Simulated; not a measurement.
# Run report: NbN, single-point calculation

- system: NbN (P6₃/mmc, 4 atoms in the cell)
- method: DFT, PBE, all-electron LAPW, scalar-relativistic, no spin polarisation

It belongs to a series of runs on one base structure; here: NiAs relaxed under pressure, LAPW.

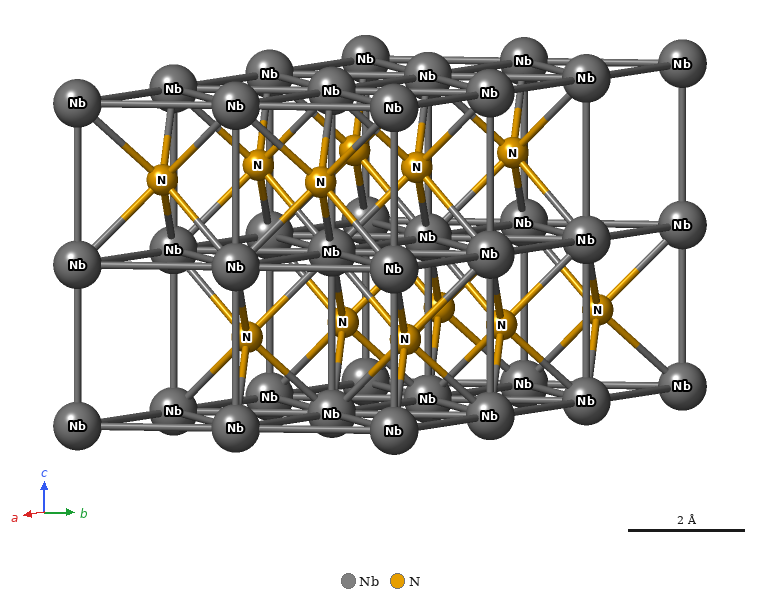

Fig. 1: The structure as given in the input (ball-and-stick view of the cell of the calculation, repeated 3 × 2 × 1, seen at an oblique angle). Near neighbours in the crystal (not all of them lie inside the picture): Nb has 6 N at 2.13 Å and 8 Nb at 2.77 to 2.82 Å; N has 6 Nb at 2.13 Å.

## Input file
```yaml
crystal:
  lattice:
    - [2.7707819256, 0.0, 0.0]
    - [-1.3853909628, 2.399567536, 0.0]
    - [0.0, 0.0, 5.6430591504]
  atoms:
    - { symbol: Nb, position: [0.0, 0.0, 0.0] }
    - { symbol: Nb, position: [0.0, 0.0, 0.5] }
    - { symbol: "N", position: [0.3333333333, 0.6666666667, 0.25] }
    - { symbol: "N", position: [0.6666666667, 0.3333333333, 0.75] }
kpoints:
  mp_grid: { grid: [11, 11, 6] }
scf:
  occupations: { method: fermi_dirac, width: 0.08 }
hamiltonian:
  xc: pbe
  pseudopotentials: { kind: all_electron, lapw: { basis_error: 0.0005 } }
output:
  forces: true
  stress: true
  eigenvalues: true
  populations: true
```

Machine: 1 thread of Arm Neoverse V1, 112 GiB of memory available, shared host.

Launch command:
```bash
dft run input.yaml --threads 1 --pin off --max-ram 3584MiB --backend cpu --events-out ev --progress --plain --runs-dir out
```

## The program's output
```
Nb: projections on atomic orbitals take those of the free atom 1s2 2s2 2p6 3s2 3p6 3d10 4s2 4p6 4d4 5s1, of charge +0.00 (hamiltonian.pseudopotentials.projection_atoms)
N: projections on atomic orbitals take those of the free atom 1s2 2s2 2p3, of charge +0.00 (hamiltonian.pseudopotentials.projection_atoms)
LAPW: plane waves up to 9.706 Å⁻¹, error target 5.0e-4 eV per atom; small_component_spin mean_spin; N in spheres of 0.972 Å, 7 of its electrons in bands, Dirac shells []; Nb in spheres of 1.161 Å, 31 of its electrons in bands, Dirac shells [] (how accurate: hamiltonian.pseudopotentials.lapw.basis_error, Limitations)
Engine: dft, aarch64-unknown-linux-gnu
Pseudopotentials: kind: all_electron
Pseudopotential: Nb, LAPW, valence charge 31, lapw/all_electron/scalar/gaussian/Nb, Koelling and Harmon's equation, gaussian nucleus
Pseudopotential: N, LAPW, valence charge 7, lapw/all_electron/scalar/gaussian/N, Koelling and Harmon's equation, gaussian nucleus
Functional definition: PBE
  parameter kappa = 0.804
  parameter beta = 0.06672455060314922
  exchange = pbe_x(kappa = kappa, mu = beta*pi^2/3)
  correlation = pbe_c(beta = beta)
Crystal: 4 atoms, lattice volume = 37.519 Å³
Basis set: ecut = 358.91787504970426 eV, 623 PW (Γ), exchange–correlation at level 2
Bands: 46, of which v1, the nominal top of the filled ones, is band 38 counted from 1 (37 counted from 0)
Symmetry: 24 space group operations
Space group: P63/mmc (ITA 194), of the structure as read, at distance tolerance 3.3e-5 Å
k-points: 64 of 726
Non-local potential: Nb, projectors of the file, none
Non-local potential: N, projectors of the file, none
Initial density: superposition of atomic densities (chi_scale 0.1, normalization cell, long waves kept (reshape's long-wave potential 0.00 eV rms))
Initial wavefunctions: plane waves of lowest kinetic energy (no species holds an atomic orbital)
Functional: x = pbe(κ = 0.804, μ = 0.2195149727645171), c = pbe(β = 0.06672455060314922)
iter 1 solved again at ethr=1.69e-2 eV; its pass at ethr=1.00e-1 eV (dr2=1.28e1 eV) is discarded
SCF iter   1: F=—  HF=-210880.538200 eV  |F-HF|=—  |Δ(HF+E_count)|=         —  Δρ=1.71e-1  dr2=1.28e1  ethr=1.69e-2  ⟨swp⟩=2.0  Hψ=19665  notcnv=0
preconditioner: auto → Kerker (q_TF=auto, 3.069 Å⁻¹)  [metal: Δε(μ)=0.046 eV  Ē_g=21.109 eV  σ=0.080 eV  W_gap=0.14  n_scr=22 (ndim 8)  ℏωp=34.3 eV  f_vac=0.000  D(μ)=1.76/eV (n_scr^D=22)]
iter 2 solved again at ethr=3.22e-4 eV; its pass at ethr=1.68e-2 eV (dr2=2.45e-1 eV) is discarded
SCF iter   2: F=—  HF=-210874.759772 eV  |F-HF|=—  |Δ(HF+E_count)|=    5.78e0  Δρ=2.81e-2  dr2=2.44e-1  ethr=3.22e-4  ⟨swp⟩=2.0  Hψ=14701  notcnv=0
SCF iter   3: F=—  HF=-210874.679219 eV  |F-HF|=—  |Δ(HF+E_count)|=         —  Δρ=4.06e-2  dr2=8.13e-1  ethr=3.21e-4  ⟨swp⟩=3.0  Hψ=9716  notcnv=0
the basis was enlarged: its passes take 601.8 KiB over the memory plan, 1 of 1 planned eigensolver slots
SCF iter   4: F=—  HF=-210874.583329 eV  |F-HF|=—  |Δ(HF+E_count)|=   9.59e-2  Δρ=6.84e-3  dr2=6.47e-3  ethr=3.21e-4  ⟨swp⟩=2.1  Hψ=9313  notcnv=0
SCF iter   5: F=—  HF=-210874.576762 eV  |F-HF|=—  |Δ(HF+E_count)|=   6.57e-3  Δρ=2.64e-3  dr2=2.75e-3  ethr=8.52e-6  ⟨swp⟩=3.0  Hψ=9300  notcnv=0
SCF iter   6: F=—  HF=-210874.574185 eV  |F-HF|=—  |Δ(HF+E_count)|=   2.58e-3  Δρ=1.39e-3  dr2=1.05e-3  ethr=3.62e-6  ⟨swp⟩=2.0  Hψ=8996  notcnv=0
SCF iter   7: F=—  HF=-210874.573947 eV  |F-HF|=—  |Δ(HF+E_count)|=   2.38e-4  Δρ=3.20e-4  dr2=3.45e-5  ethr=1.38e-6  ⟨swp⟩=2.0  Hψ=8994  notcnv=0
SCF iter   8: F=—  HF=-210874.573942 eV  |F-HF|=—  |Δ(HF+E_count)|=   4.97e-6  Δρ=8.84e-5  dr2=3.35e-6  ethr=4.53e-8  ⟨swp⟩=2.0  Hψ=8995  notcnv=0
SCF iter   9: F=—  HF=-210874.573942 eV  |F-HF|=—  |Δ(HF+E_count)|=   7.62e-7  Δρ=3.88e-5  dr2=6.40e-7  ethr=4.41e-9  ⟨swp⟩=2.1  Hψ=9001  notcnv=0
SCF iter  10: F=-210874.573941 eV  HF=-210874.573941 eV  |F-HF|=1.94e-8  |Δ(HF+E_count)|=   2.25e-7  Δρ=6.15e-6  dr2=1.36e-8  ethr=8.42e-10  ⟨swp⟩=2.1  Hψ=8999  notcnv=0
SCF 1 converged in 10 iterations: F = -210874.573941 eV  dr2 = 1.36e-8
```

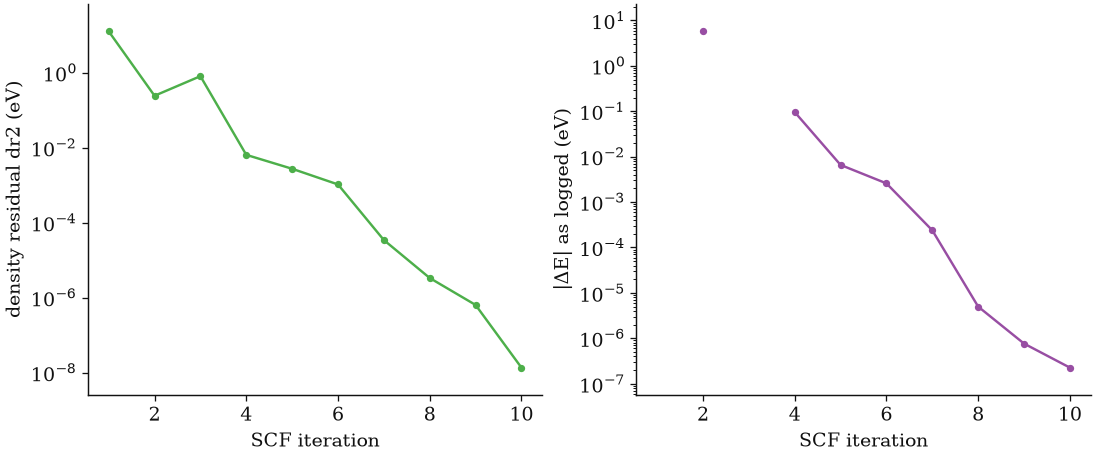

Fig. 2: Convergence of the self-consistent field: density residual dr2 and size of the energy change against the SCF iteration. The residual comes down, with one marked jump up, by a factor of about 3, at step 3.

```
SCF converged after 10 iterations
Free energy (F): -210874.573941 eV
Harris-Foulkes:  -210874.573941 eV  (|F-HF|=1.94e-8)
Internal energy: -210874.551387 eV  (E = F + TS)
E sigma→0 (E₀):  -210874.562664 eV
Entropy (-TS):   -0.022554 eV (-5.639 meV/atom)
Fermi energy:    24.464044 eV
--- Per-component energies (eV) ---
  E_band       = -10086.167127
  E_kinetic    = 218100.539873
  E_xc         = -6865.837460
  E_electrostatic = -422109.253800  (all electrons and nuclei)
  E_smearing   = -0.022554  (= −TS)
  E_closure    = 0.000000  (closes the sum)
  E_atoms      = -210834.581276  (free atoms, spherical and without spin; not in F)
  Σ components = -210874.573941   (vs F -210874.573941, Δ=0.00e0)
  Basis errors (estimates in eV, not in F): energy 1.9e-4 per atom: plane waves 1.7e-4 (9.3e-5 summed), levels above the bands 7.9e-39, relativity 2.3e-8, radial functions 2.1e-5, core shells 4.2e-12; eigenvalues (radial functions only) 1.2e-6; not estimated: angular momenta, meshes, grids; target (lapw.basis_error) 5.0e-4; muffin-tin radii N 0.972 Å, Nb 1.161 Å
--- Forces (eV/Å), atoms counted from 1 ---
  atom   1  Nb     0.00000000    -0.00000000     0.00000000
  atom   2  Nb     0.00000000     0.00000000    -0.00000000
  atom   3  N      0.00000000     0.00000000     0.00000000
  atom   4  N      0.00000000    -0.00000000     0.00000000
  max |Σ_I F_I| component: 2.78e-17 eV/Å
--- Stress (GPa, compression-positive) ---
       64.053069       0.000000       0.000000
        0.000000      64.053069       0.000000
        0.000000       0.000000      64.011234
  P = ⅓ Tr σ = 64.0391 GPa (640.391 kbar)
--- Band table (eV; the first three rows and the last of 64) ---
  k-point 0: bands = ["-410.6171", "-410.6171", "-352.4647", "-352.4647", "-318.5068", "-318.5068", "-318.5068", "-318.5068", "-318.4878", "-318.4878", "-168.0973", "-168.0973", "-168.0973", "-168.0973", "-168.0776", "-168.0776", "-168.0776", "-168.0776", "-168.0676", "-168.0676", "-30.8504", "-30.6981", "-7.9896", "-6.4881", "-6.0356", "-6.0356", "-5.9143", "-5.9143", "7.1998", "9.9693", "16.2021", "19.4046", "19.4046", "19.9782", "21.2904", "22.7352", "22.7352", "24.0145", "24.0145", "24.9333", "24.9333", "27.0525", "28.4537", "28.4537", "30.9525", "31.0940"]
  k-point 1: bands = ["-410.6171", "-410.6171", "-352.4647", "-352.4647", "-318.5068", "-318.5068", "-318.5068", "-318.5068", "-318.4878", "-318.4878", "-168.0973", "-168.0973", "-168.0973", "-168.0973", "-168.0776", "-168.0776", "-168.0776", "-168.0776", "-168.0676", "-168.0676", "-30.8404", "-30.7085", "-7.8993", "-6.6013", "-6.0276", "-6.0276", "-5.9225", "-5.9225", "7.3720", "9.7486", "16.4612", "19.5276", "19.5276", "19.6305", "21.6598", "22.1297", "22.1297", "24.6051", "24.6051", "25.0195", "25.0195", "26.4597", "28.4004", "28.4004", "30.7850", "30.7850"]
  k-point 2: bands = ["-410.6171", "-410.6171", "-352.4647", "-352.4647", "-318.5068", "-318.5068", "-318.5068", "-318.5068", "-318.4878", "-318.4878", "-168.0973", "-168.0973", "-168.0973", "-168.0973", "-168.0776", "-168.0776", "-168.0776", "-168.0776", "-168.0676", "-168.0676", "-30.8129", "-30.7367", "-7.6462", "-6.8994", "-6.0056", "-6.0056", "-5.9449", "-5.9449", "7.8428", "9.1921", "17.1294", "18.8883", "19.8901", "19.8901", "21.2450", "21.2450", "22.5226", "25.1472", "25.2401", "25.2401", "25.2913", "25.2913", "28.4800", "28.4800", "29.9987", "29.9987"]
  k-point 63: bands = ["-410.6171", "-410.6171", "-352.4647", "-352.4647", "-318.5068", "-318.5068", "-318.5068", "-318.5068", "-318.4878", "-318.4878", "-168.0973", "-168.0973", "-168.0973", "-168.0973", "-168.0776", "-168.0776", "-168.0775", "-168.0775", "-168.0676", "-168.0676", "-30.4053", "-30.4053", "-7.5532", "-7.5532", "-7.1643", "-7.1643", "-6.7150", "-6.7150", "9.3163", "9.3163", "16.8057", "16.8057", "18.7850", "18.7850", "19.5930", "19.5930", "23.9864", "23.9864", "27.2382", "27.2382", "28.2050", "28.2050", "28.9713", "28.9713", "33.4662", "33.4662"]
--- Löwdin populations: 4 sites ---
  site symbol       q [e]
     0     Nb     40.3504
     1     Nb     40.3504
     2      N      7.5963
     3      N      7.5963
  spilling = 0.001110 (of n_electrons = 96.000000)
```

## File populations.tsv
```
# site	symbol	l	j	q
# orbitals = lowdin
# n_electrons = 96.000000
# spilling = 0.001110
# projection_atom_Nb: 1s2 2s2 2p6 3s2 3p6 3d10 4s2 4p6 4d4 5s1
# projection_atom_N: 1s2 2s2 2p3
0	Nb	0_1S	-	1.999994
0	Nb	0_2S	-	1.999705
0	Nb	0_3S	-	1.994825
0	Nb	0_4S	-	1.910896
0	Nb	0_5S	-	0.421307
0	Nb	1_2P	-	5.999999
0	Nb	1_3P	-	5.999807
0	Nb	1_4P	-	5.976173
0	Nb	2_3D	-	9.999932
0	Nb	2_4D	-	4.047780
1	Nb	0_1S	-	1.999994
1	Nb	0_2S	-	1.999705
1	Nb	0_3S	-	1.994825
1	Nb	0_4S	-	1.910896
1	Nb	0_5S	-	0.421307
1	Nb	1_2P	-	5.999999
1	Nb	1_3P	-	5.999807
1	Nb	1_4P	-	5.976173
1	Nb	2_3D	-	9.999932
1	Nb	2_4D	-	4.047780
2	N	0_1S	-	1.995190
2	N	0_2S	-	1.454396
2	N	1_2P	-	4.146724
3	N	0_1S	-	1.995190
3	N	0_2S	-	1.454396
3	N	1_2P	-	4.146724
```

## Summary

```json
{"quantity": "outcome", "value": "converged"}
{"quantity": "space group (tolerance 0.01 Å)", "value": "P6₃/mmc (194)"}
{"quantity": "electrons in bands (core shells apart)", "value": "76"}
{"quantity": "free energy", "value": "−210874.5739 eV"}
{"quantity": "Fermi energy", "value": "24.464 eV"}
{"quantity": "pressure", "value": "64.04 GPa"}
{"quantity": "largest force (length of the vector)", "value": "under 0.001 eV/Å"}
{"quantity": "wall time", "value": "62 s"}
{"quantity": "peak memory", "value": "0.58 GiB"}
```

## Notes

The cell is under a pressure of 64 GPa at this level, so it is not at its equilibrium volume.
